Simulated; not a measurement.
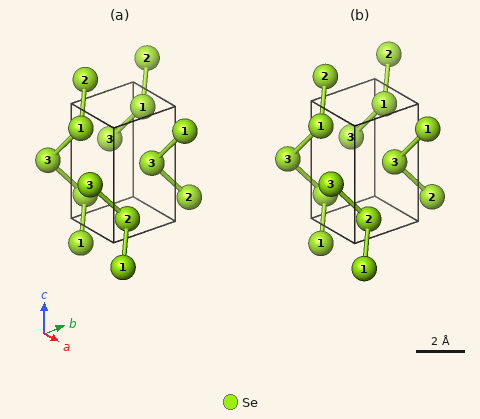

The structure of a crystal of Se (built on the trigonal type) (coarse preliminary run) before (left) and after (right) a relaxation, at one scale.

Style: ball-and-stick. Shown: the cell of the calculation, slightly off an axis.

These are results of DFT PBE, scalar-relativistic, plane waves, PAW, not measurements. (plane-wave cutoff 600 eV; k-point mesh 6 × 6 × 4; occupations gaussian; smearing width 0.05 eV; no spin polarisation; cell and atoms relaxed; force threshold 0.03 eV/Å; at most 60 steps)

Describe what moved and what it gained.

The largest moves relative to the cell, 0.021 Å, are those of Se1, Se2 and Se3. Se3 goes along [1 1 0]. The volume changes by +7.8 %, with a = b 4.366 → 4.483 Å (+2.7 %), c 4.954 → 5.067 Å (+2.3 %). Among the contacts that change: Se1–Se2 2.373 → 2.406 Å. The space group stays P3_121 (No. 152). After 2 accepted moves (3 points after the start) the energy has fallen by 12.6 meV per atom. The largest force component goes from 0.4 to 0.014 eV/Å. The pressure goes from 2.78 to −0.06 GPa. At 1 point the geometry stayed and the basis and grid were re-selected for the new cell (energy shift of less than 0.05 meV per atom at most each time).

Run time: the PBE cell relaxation behind this (3 atoms in its input) took 3.6 s on 4 threads (processor not recorded). The program was a development build.
